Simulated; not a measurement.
# The H2 molecule: B3LYP after BLYP

Aim: see what exact exchange does to the levels, and what it costs. Spin polarisation is left out. The cell comes from an earlier BLYP relaxation. BLYP is run first for comparison.

Computed with an electronic-structure code (DFT, plane waves (420 eV) with PBE-made PAW files, scalar-relativistic; functionals as named at each step, unless a step says otherwise).

## Step 1: Starting point

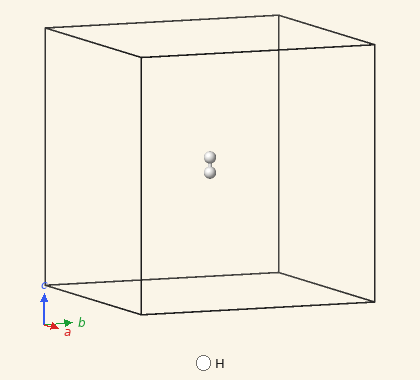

The box with its molecule (hydrogen white).

Periodic box: 12.0 × 12.3 × 12.6 Å.

As a file:

```
H
1.0
    12.00000    0.00000    0.00000
     0.00000   12.30000    0.00000
     0.00000    0.00000   12.60000
H
2
Cartesian
  6.0000 6.1500 5.9272
  6.0000 6.1500 6.6728
```

## Step 2: BLYP

The run with BLYP.

input.yaml reads:

```yaml
crystal:
  lattice:
    - [12.0, 0.0, 0.0]
    - [0.0, 12.3, 0.0]
    - [0.0, 0.0, 12.6]
  atoms:
    - { symbol: H, position: [0.5, 0.5, 0.4704098782] }
    - { symbol: H, position: [0.5, 0.5, 0.5295901218] }
hamiltonian:
  xc: blyp
  pseudopotentials:
    kind: paw
    paw:
      H: "pseudopotentials/H.paw"
basis:
  ecutwfc: 420
  fft_grid_basis: typed
kpoints:
  mp_grid: { grid: [1, 1, 1], shift: [0, 0, 0] }
magnetization:
  spin_polarized: false
scf:
  occupations: { method: fermi_dirac, width: 0.01 }
```

The log of the run (excerpt; [...] marks lines left out):

```text
Warning: RAYON_NUM_THREADS=4 ignored (pool sized by the plan → 4); use --threads N
[...]
Pseudopotentials: kind: paw
Pseudopotential: H, paw, valence charge 1, recommended cutoff 420 eV (normal), <dir>
Functional definition: BLYP
[...]
Crystal: 2 atoms, lattice volume = 1859.760 Å³
Basis set: ecut = 420 eV, 36331 PW (Γ), exchange–correlation on 162×180×180 points (8 copies of the dense FFT grid, shifted against one another)
Bands: 5, of which v1, the nominal top of the filled ones, is band 1 counted from 1 (0 counted from 0)
Symmetry: 8 space group operations
Space group: Pmmm (ITA 47), of the structure as read, at distance tolerance 1.2e-4 Å
k-points: 1
[...]
SCF iter   1: F=—  HF=-31.843004 eV  |F-HF|=—  |Δ(HF+E_count)|=         —  Δρ=1.68e-4  dr2=2.32e-4  ethr=1.77e-3  ⟨swp⟩=8.0  Hψ=67  notcnv=0
[...]
SCF iter   6: F=-31.843400 eV  HF=-31.843400 eV  |F-HF|=1.78e-13  |Δ(HF+E_count)|=  1.36e-11  Δρ=1.40e-9  dr2=2.95e-14  ethr=1.00e-12  ⟨swp⟩=1.0  Hψ=12  notcnv=0
[...]
SCF converged after 6 iterations
Free energy (F): -31.843400 eV
[...]
E sigma→0 (E₀):  -31.843400 eV
Fermi energy:    -5.230782 eV
[...]
```

Wall time 1.6 s (4 threads of an Arm CPU, shared host); peak memory 0.64 GiB.

## Step 3: B3LYP single point

The run with B3LYP.

Changes to input.yaml since step 2:

```diff
@@ -9,3 +9,3 @@
 hamiltonian:
-  xc: blyp
+  xc: b3lyp
   pseudopotentials:
```

The log of the run (excerpt; [...] marks lines left out):

```text
Warning: RAYON_NUM_THREADS=4 ignored (pool sized by the plan → 4); use --threads N
[...]
[... 2 set-up lines as earlier in the session ...]
Functional definition: B3LYP
[...]
Crystal: 2 atoms, lattice volume = 1859.760 Å³
Basis set: ecut = 420 eV, 36331 PW (Γ), exchange–correlation on 162×180×180 points (8 copies of the dense FFT grid, shifted against one another)
Bands: 5, of which v1, the nominal top of the filled ones, is band 1 counted from 1 (0 counted from 0)
[... 2 set-up lines as earlier in the session ...]
k-points: 1
[...]
SCF iter   1: F=—  HF=-32.074407 eV  |F-HF|=—  |Δ(HF+E_count)|=         —  Δρ=1.40e-4  dr2=1.79e-4  ethr=1.77e-3  ⟨swp⟩=20.0  Hψ=55  notcnv=1
[...]
SCF 1 stopped early in 3 iterations: F = -32.074796 eV  dr2 = 5.85e-7
[...]
Frozen-core exchange: fock
[...]
hybrid outer 1: dexx = +1.196e-4 eV, tail = 2.18e-7 eV
[...]
Frozen-core exchange: fock
[...]
SCF iter   2: F=-32.126740 eV  HF=-32.126740 eV  |F-HF|=7.97e-9  |Δ(HF+E_count)|=   2.88e-8  Δρ=1.01e-6  dr2=6.26e-9  ethr=2.33e-9  ⟨swp⟩=6.0  Hψ=20  notcnv=0  defer=1
[...]
hybrid outer 2: dexx = +4.456e-9 eV, tail = 1.28e-8 eV, Δε = 9.04e-5 eV (about 2.75e-5 eV left of the loop's levels)
hybrid SCF converged: 2 outer / 6 inner (+3 warm-up), last move |dexx| = 4.46e-9 eV, tail = 1.28e-8 eV
Stability not checked: this state was not tested for a lower state beside it, because the functional holds exact exchange (a hybrid, or Hartree-Fock), whose exchange loop this test does not read (fock_operator; see scf.lower_state_search)
Free energy (F): -32.126740 eV
Frozen-core exchange: fock
[...]
E sigma→0 (E₀):  -32.126740 eV
Fermi energy:    -5.928915 eV
[...]
--- Band table (eV) ---
  k-point 0: bands = ["-11.7838", "-0.0740"]
  guard bands above this table: 3 of the run's 5 bands. The solve was not asked for them (output.publish_guard_bands: true or output.eigenvalues: true publishes all)
```

Wall time 3.2 s (4 threads of an Arm CPU, shared host); peak memory 0.78 GiB.

## Step 4: Side by side

| functional | gap between levels | Fermi energy (eV) | SCF cycles | exchange loops | CPU time |
| --- | --- | --- | --- | --- | --- |
| BLYP | 10.24 eV | -5.231 | 6 | - | 5.6 s |
| B3LYP | 11.71 eV | -5.929 | 9 | 2 | 9.6 s |

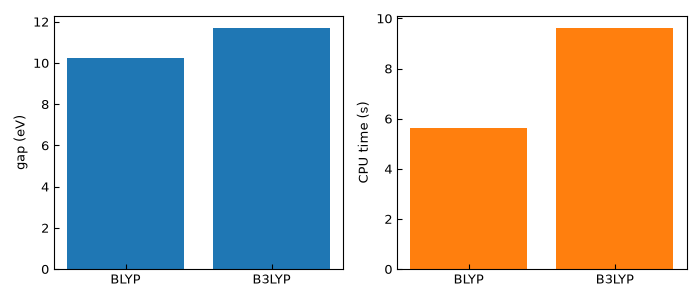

Gap and CPU time by functional.

## Step 5: Results

| quantity | value |
| --- | --- |
| BLYP: gap | 10.24 eV |
| B3LYP: gap | 11.71 eV |
| B3LYP: SCF cycles, exchange loops | 9, 2 |
| B3LYP: CPU time over that of BLYP | 1.7 |

What this shows: The gap goes from 10.24 eV under BLYP to 11.71 eV under B3LYP. The hybrid took 1.7 times as much CPU time as BLYP on the same settings. The exchange operator of B3LYP was renewed in 2 outer loops. The total energies in the logs cannot be compared from one functional to another.
